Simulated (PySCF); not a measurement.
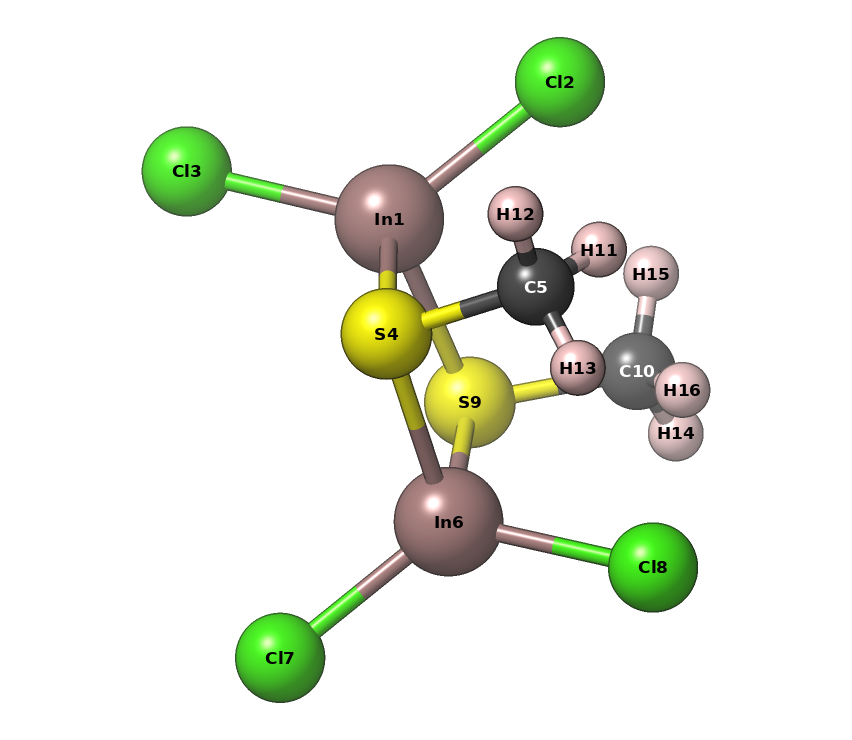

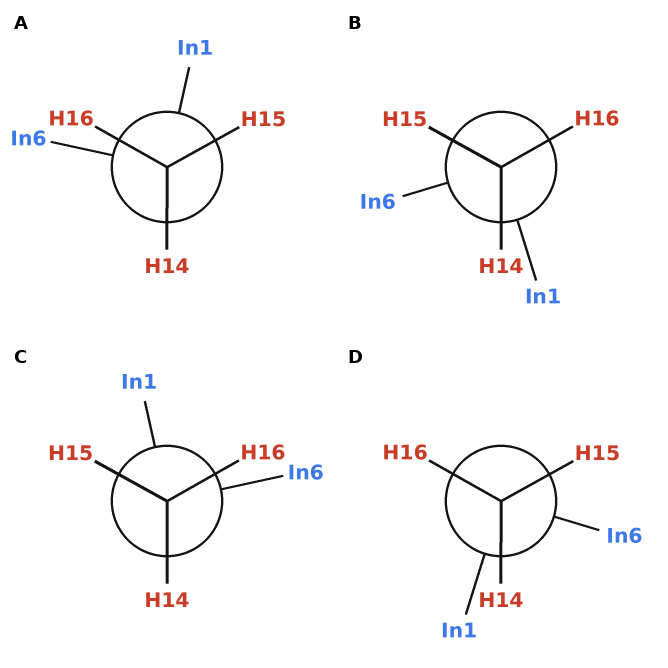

Atoms fade into the background with distance from the viewer. Bonds that would overlap in a projection are set slightly apart. The geometry was computed by an optimisation with PBE0-D3(BJ)/def2-SVP. No frequency run is at hand to confirm it as a minimum.

Which Newman projection shows the view along C10–S9, with C10 in front?

Answer. A. The torsion angle H14–C10–S9–In1 is −167°, antiperiplanar (anti).

Time and hardware: the PBE0-D3(BJ)/def2-SVP geometry optimisation behind this (16 atoms in its input) took 16 min of wall time on one thread of Arm Neoverse N1, with a peak memory of 1.5 GiB. The host was shared with other jobs.
